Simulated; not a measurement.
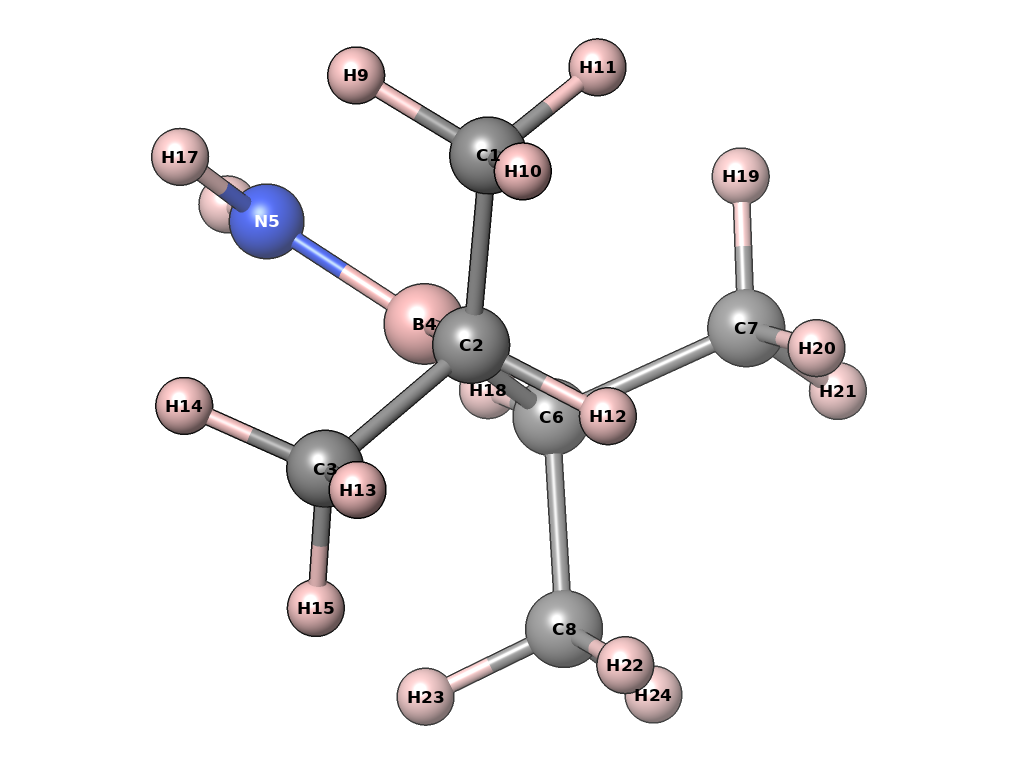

B4 lies behind C2. The molecule seen a little off the C2–B4 bond, C2 in front. Distant atoms are faded towards the background colour. The geometry was computed by an optimisation with PBE-D4/def2-SVP. No frequency run is at hand to confirm it as a minimum.

What is the torsion angle C1–C2–B4–N5? The sign is positive where the front bond must turn clockwise to cover the back bond.

−55°, synclinal (gauche).

The calculation behind this (24 atoms in its input) needed 14 s of wall time on one NVIDIA H100 GPU, with 4 threads of AMD EPYC 7R13. The host and GPU were shared with other jobs. The program was a development build.
